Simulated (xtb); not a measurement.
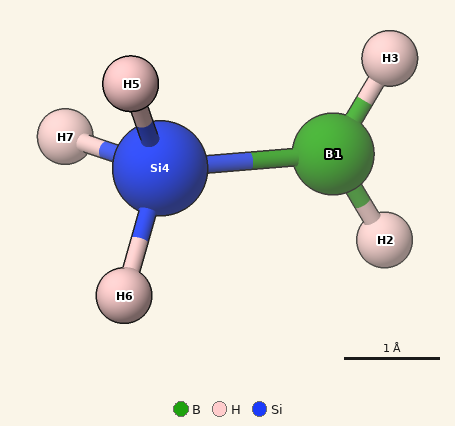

**Figure 1.** The structure as given in the input (ball-and-stick view, seen at a tilt; atoms are numbered from 1 in the order of the input). Bond lengths as drawn: B–H 1.17 Å, B–Si 1.96 Å and H–Si 1.47 Å.

Geometry relaxation, with input and output: BSiH5 (part 1 of 5)

BSiH5 (BH2(SiH3)), computed with GFN2-xTB, ALPB solvent methanol (xtb 6.7.1 later snapshot).

The input holds or restrains some coordinates. The geometry comes from this level: GFN2-xTB.

Output
```
* xtb version 6.7.1
   ID    Z sym.   atoms
    1    5 B      1
    2    1 H      2, 3, 5-7
    3   14 Si     4
constraining angle 5 4 1 3 to   29.9000000°, actual value:  -30.1452250°

           -------------------------------------------------
          |                Calculation Setup                |
           -------------------------------------------------

          program call               : xtb geom.xyz -I input.inp --alpb methanol --gfn 2 --opt vtight
          coordinate file            : geom.xyz
          omp threads                :                     1

           -------------------------------------------------
          |                 G F N 2 - x T B                 |
           -------------------------------------------------

      * Hamiltonian:
        H0-scaling (s, p, d)           1.850000    2.230000    2.230000
        zeta-weighting                 0.500000
      * Dispersion:
        s8                             2.700000
        a1                             0.520000
        a2                             5.000000
        s9                             5.000000
      * Repulsion:
        kExp                           1.500000    1.000000
        rExp                           1.000000
      * Coulomb:
        alpha                          2.000000
        third order                    shell-resolved
        anisotropic                    true
        a3                             3.000000
        a5                             4.000000
        cn-shift                       1.200000
        cn-exp                         4.000000
        max-rad                        5.000000

      * Solvation model:               ALPB
        Solvent                        methanol
        Parameter file                 internal GFN2-xTB/ALPB
        Dielectric constant                3.2700E+01
        Reference state                gsolv [1 M gas/solution]
        Free energy shift                  3.9449E-03 Eh       2.4755E+00 kcal/mol
        Temperature                        2.9815E+02 K
        Density                            7.9200E-01 kg/L
        Solvent mass                       3.2040E+01 g/mol
        Interaction kernel             P16
        Born radius scaling (c1)           1.6600E+00
        Born radii integrator          GBOBC
        Born offset                        0.0000E+00 a0       0.0000E+00 AA
        H-bond correction              true
        Ion screening                  false
        Surface tension                    1.0000E-05 Eh       1.5569E+01 dyn/cm
        Grid points                               230 per atom

          ...................................................
          :                      SETUP                      :
          :.................................................:
          :  # basis functions                  19          :
          :  # atomic orbitals                  18          :
          :  # shells                           10          :
          :  # electrons                        12          :
          :  max. iterations                   250          :
          :  Hamiltonian                  GFN2-xTB          :
          :  restarted?                      false          :
          :  GBSA solvation                   true          :
          :  PC potential                    false          :
          :  electronic temp.          300.0000000     K    :
          :  accuracy                    1.0000000          :
          :  -> integral cutoff          0.2500000E+02      :
          :  -> integral neglect         0.1000000E-07      :
          :  -> SCF convergence          0.1000000E-05 Eh   :
          :  -> wf. convergence          0.1000000E-03 e    :
          :  Broyden damping             0.4000000          :
          :  net charge                          0          :
          :  unpaired electrons                  0          :
          ...................................................

 iter      E             dE          RMSdq      gap      omega  full diag
   1     -5.3816241 -0.538162E+01  0.111E+01    3.54       0.0  T
   2     -5.5293540 -0.147730E+00  0.820E+00    2.06       1.0  T
   3     -5.5335557 -0.420167E-02  0.384E+00    2.52       1.0  T
   4     -5.5317909  0.176474E-02  0.183E+00    2.35       1.0  T
   5     -5.5372631 -0.547215E-02  0.644E-01    2.54       1.0  T
   6     -5.5373432 -0.801730E-04  0.254E-01    2.55       1.0  T
   7     -5.5374106 -0.673479E-04  0.510E-02    2.57       1.0  T
   8     -5.5374022  0.842289E-05  0.825E-02    2.56       1.0  T
   9     -5.5374147 -0.124965E-04  0.854E-03    2.57       4.4  T
  10     -5.5374147 -0.322181E-08  0.731E-03    2.57       5.2  T
  11     -5.5374147 -0.376817E-07  0.353E-03    2.57      10.7  T
  12     -5.5374147 -0.293398E-07  0.577E-04    2.57      65.5  T
  13     -5.5374147 -0.485357E-09  0.164E-04    2.57     230.8  T

   *** convergence criteria satisfied after 13 iterations ***

         #    Occupation            Energy/Eh            Energy/eV
      -------------------------------------------------------------
         1        2.0000           -0.7071994             -19.2439
         2        2.0000           -0.5052392             -13.7483
         3        2.0000           -0.4523582             -12.3093
         4        2.0000           -0.4262790             -11.5996
         5        2.0000           -0.4211684             -11.4606
         6        2.0000           -0.3874733             -10.5437 (HOMO)
         7                         -0.2931633              -7.9774 (LUMO)
         8                         -0.1765395              -4.8039
         9                         -0.1604786              -4.3668
        10                         -0.1458614              -3.9691
        11                         -0.0843383              -2.2950
       ...                                ...                  ...
        18                          0.7052863              19.1918
      -------------------------------------------------------------
                  HL-Gap            0.0943100 Eh            2.5663 eV
             Fermi-level           -0.3403183 Eh           -9.2605 eV

 SCC (total)                   0 d,  0 h,  0 min,  0.003 sec
 SCC setup                      ...        0 min,  0.000 sec (  7.217%)
 Dispersion                     ...        0 min,  0.000 sec (  0.990%)
 classical contributions        ...        0 min,  0.000 sec (  0.309%)
 integral evaluation            ...        0 min,  0.000 sec ( 10.722%)
 iterations                     ...        0 min,  0.002 sec ( 61.001%)
 molecular gradient             ...        0 min,  0.000 sec ( 17.309%)
 printout                       ...        0 min,  0.000 sec (  1.963%)

         :::::::::::::::::::::::::::::::::::::::::::::::::::::
         ::                     SUMMARY                     ::
         :::::::::::::::::::::::::::::::::::::::::::::::::::::
         :: total energy              -5.229124140038 Eh    ::
         :: w/o Gsasa/hb/shift        -5.225766477804 Eh    ::
         :: gradient norm              0.539385177526 Eh/a0 ::
         :: HOMO-LUMO gap              2.566305492714 eV    ::
         ::.................................................::
         :: SCC energy                -5.537414196712 Eh    ::
         :: -> isotropic ES            0.024529790996 Eh    ::
         :: -> anisotropic ES          0.004531747170 Eh    ::
         :: -> anisotropic XC          0.001541370806 Eh    ::
         :: -> dispersion             -0.002817841736 Eh    ::
         :: -> Gsolv                  -0.003523301291 Eh    ::
         ::    -> Gelec               -0.000165639058 Eh    ::
         ::    -> Gsasa               -0.005661531627 Eh    ::
         ::    -> Ghb                 -0.001641050423 Eh    ::
         ::    -> Gshift               0.003944919816 Eh    ::
         :: repulsion energy           0.057948190733 Eh    ::
         :: add. restraining           0.250341865941 Eh    ::
         :: total charge               0.000000000000 e     ::
         :::::::::::::::::::::::::::::::::::::::::::::::::::::

      -----------------------------------------------------------
     |                   =====================                   |
     |                        A N C O P T                        |
     |                   =====================                   |
     |               Approximate Normal Coordinate               |
     |                Rational Function Optimizer                |
      -----------------------------------------------------------

          ...................................................
          :                      SETUP                      :
          :.................................................:
          :   optimization level         verytight          :
          :   max. optcycles                   200          :
          :   ANC micro-cycles                  20          :
          :   degrees of freedom                15          :
          :.................................................:
          :   RF solver                   davidson          :
          :   write xtbopt.log                true          :
          :   linear?                        false          :
          :   energy convergence         0.1000000E-06 Eh   :
          :   grad. convergence          0.2000000E-03 Eh/α :
          :   maximum RF displ.          1.0000000          :
          :   Hlow (freq-cutoff)         0.1000000E-01      :
          :   Hmax (freq-cutoff)         5.0000000          :
          :   S6 in model hess.         20.0000000          :
          ...................................................

generating ANC from exact Hessian ...
Using Lindh-Hessian (1995)
 Shifting diagonal of input Hessian by   0.13207981639621127
 Lowest  eigenvalues of input Hessian
    0.010000    0.080161    0.000000    0.000000    0.000000    0.000000
    0.000000    0.000000    0.137141    0.146144    0.150082    0.151173
    0.184025    0.223768    0.274113    0.432526    0.568470    0.637033
 Highest eigenvalues
    0.432526    0.568470    0.637033    0.823063    0.959714    1.096299

........................................................................
.............................. CYCLE    1 ..............................
........................................................................

 iter      E             dE          RMSdq      gap      omega  full diag
   1     -5.5374147 -0.553741E+01  0.112E-04    2.57       0.0  T
   2     -5.5374147 -0.314699E-10  0.478E-05    2.57     790.7  T
   3     -5.5374147 -0.581224E-11  0.953E-06    2.57    3966.0  T
     SCC iter.                  ...        0 min,  0.001 sec
     gradient                   ...        0 min,  0.000 sec
 * total energy  :    -5.2291241 Eh     change       -0.9574475E-10 Eh
   gradient norm :     0.5393852 Eh/α   predicted     0.0000000E+00 (-100.00%)
   displ. norm   :     0.7974297 α      lambda       -0.3867308E+00
   maximum displ.:     0.5845610 α      in ANC's #1, #10, #8, ...

........................................................................
.............................. CYCLE    2 ..............................
........................................................................

 iter      E             dE          RMSdq      gap      omega  full diag
   1     -5.4997098 -0.549971E+01  0.355E+00    2.20       0.0  T
   2     -5.4999971 -0.287304E-03  0.222E+00    2.21       1.0  T
   3     -5.5001592 -0.162118E-03  0.215E-01    2.24       1.0  T
   4     -5.5001616 -0.236069E-05  0.101E-01    2.24       1.0  T
   5     -5.5001625 -0.912554E-06  0.352E-02    2.25       1.1  T
   6     -5.5001632 -0.681646E-06  0.240E-02    2.25       1.6  T
   7     -5.5001637 -0.478036E-06  0.422E-03    2.25       8.9  T
   8     -5.5001637 -0.427110E-08  0.107E-03    2.25      35.3  T
   9     -5.5001637  0.630003E-10  0.607E-04    2.25      62.2  T
  10     -5.5001637 -0.231831E-09  0.134E-04    2.25     281.3  T
     SCC iter.                  ...        0 min,  0.001 sec
     gradient                   ...        0 min,  0.000 sec
 * total energy  :    -5.4476062 Eh     change       -0.2184820E+00 Eh
   gradient norm :     0.0826697 Eh/α   predicted    -0.3163254E+00 (  44.78%)
   displ. norm   :     0.5163221 α      lambda       -0.1929450E-01
   maximum displ.:     0.4465919 α      in ANC's #1, #3, #5, ...

........................................................................
.............................. CYCLE    3 ..............................
........................................................................

 iter      E             dE          RMSdq      gap      omega  full diag
   1     -5.5154771 -0.551548E+01  0.219E+00    2.40       0.0  T
   2     -5.5155449 -0.677850E-04  0.140E+00    2.39       1.0  T
   3     -5.5155754 -0.304421E-04  0.181E-01    2.41       1.0  T
   4     -5.5155878 -0.124733E-04  0.105E-01    2.39       1.0  T
   5     -5.5155902 -0.236041E-05  0.370E-02    2.40       1.0  T
   6     -5.5155907 -0.474735E-06  0.217E-02    2.39       1.7  T
   7     -5.5155909 -0.195815E-06  0.685E-03    2.39       5.5  T
   8     -5.5155909 -0.155050E-07  0.199E-03    2.39      19.0  T
   9     -5.5155909 -0.154082E-08  0.733E-04    2.39      51.6  T
  10     -5.5155909 -0.191611E-09  0.191E-04    2.39     197.6  T
     SCC iter.                  ...        0 min,  0.001 sec
     gradient                   ...        0 min,  0.000 sec
 * total energy  :    -5.4510559 Eh     change       -0.3449700E-02 Eh
   gradient norm :     0.0788164 Eh/α   predicted    -0.1221909E-01 ( 254.21%)
   displ. norm   :     0.2845923 α      lambda       -0.1337227E-01
   maximum displ.:     0.1686103 α      in ANC's #3, #1, #5, ...

........................................................................
.............................. CYCLE    4 ..............................
........................................................................

 iter      E             dE          RMSdq      gap      omega  full diag
   1     -5.5198476 -0.551985E+01  0.866E-01    2.44       0.0  T
   2     -5.5198567 -0.911279E-05  0.540E-01    2.44       1.0  T
   3     -5.5198611 -0.444407E-05  0.585E-02    2.44       1.0  T
   4     -5.5198612 -0.791144E-07  0.332E-02    2.43       1.1  T
   5     -5.5198615 -0.254929E-06  0.137E-02    2.44       2.8  T
   6     -5.5198616 -0.771241E-07  0.934E-03    2.43       4.0  T
   7     -5.5198616 -0.364755E-07  0.292E-03    2.43      13.0  T
   8     -5.5198616 -0.386101E-08  0.352E-04    2.43     107.5  T
   9     -5.5198616 -0.206475E-10  0.158E-04    2.43     238.7  T
     SCC iter.                  ...        0 min,  0.001 sec
     gradient                   ...        0 min,  0.000 sec
 * total energy  :    -5.4611017 Eh     change       -0.1004583E-01 Eh
   gradient norm :     0.0358341 Eh/α   predicted    -0.7227663E-02 ( -28.05%)
   displ. norm   :     0.3954824 α      lambda       -0.9802068E-02
   maximum displ.:     0.2993983 α      in ANC's #3, #5, #1, ...
```

The xtb run behind this (7 atoms in its input) took 0.06 s of wall time on one thread of Arm Neoverse V1. The command was `xtb geom.xyz -I input.inp --alpb methanol --gfn 2 --opt vtight > geom.out 2> xtb.err`. The host was shared, so the time is rough.
